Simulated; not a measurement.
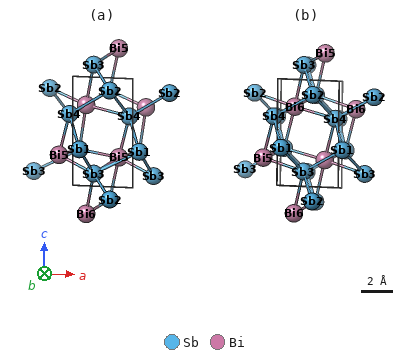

The structure of solid BiSb$_{2}$ (a generated structure, set up in P1) (coarse preliminary run) before (left) and after (right) a relaxation, at one scale.

A ball-and-stick model of the cell of the calculation, reduced to other axes, seen along the b axis. Lengths and directions refer to the drawn axes.

Level of theory: DFT PBE+D3(BJ), scalar-relativistic, plane waves, PAW. (plane-wave cutoff 420 eV; k-point mesh 6 × 6 × 4; occupations gaussian; smearing width 0.2 eV; no spin polarisation; cell and atoms relaxed; force threshold 0.025 eV/Å; at most 60 steps)

Q: Summarise the run.

A: The run was cut off at its time limit before the relaxation converged, so the last structure is only a point on the way. The energy falls by 0.636 eV per cell of the calculation in 3 geometry steps. Largest force component: 1.4 eV/Å at the start, 0.05 eV/Å at the end. The pressure goes from 0.15 to −0.19 GPa. The largest move relative to the cell is that of Sb3, 0.33 Å roughly along [3 0 1]. By element the largest moves are Sb 0.33 Å, Bi 0.25 Å. The volume changes by −2.0 %, with a 4.059 → 4.188 Å (+3.2 %), b 6.692 → 6.603 Å (−1.3 %), c 7.246 → 7.087 Å (−2.2 %), α 79.1° → 79.3°, β 89.4° → 88.7°, γ 74.5° → 71.4°. Near-neighbour distances that change, for instance: Sb1–Sb3 3.433 → 3.077 Å, Sb1–Sb3 (another image) 2.747 → 3.083 Å, Sb1–Sb4 3.344 → 3.067 Å, Sb2–Sb4 3.340 → 3.077 Å. Bond angles that change, for instance: Sb3–Sb1–Bi5 96.3° → 81.4°, Sb2–Sb3–Bi5 149.3° → 134.5°, Sb1–Bi5–Sb3 163.9° → 177.3°. The space group (tolerance 0.01 Å) goes from P1 (No. 1) to P-1 (No. 2). Cost: 9.3 min on 1 thread of Intel(R) Xeon(R) Processor @ 2.50GHz (Skylake/Cascade Lake), with other jobs on the host, peak memory 0.79 GiB.
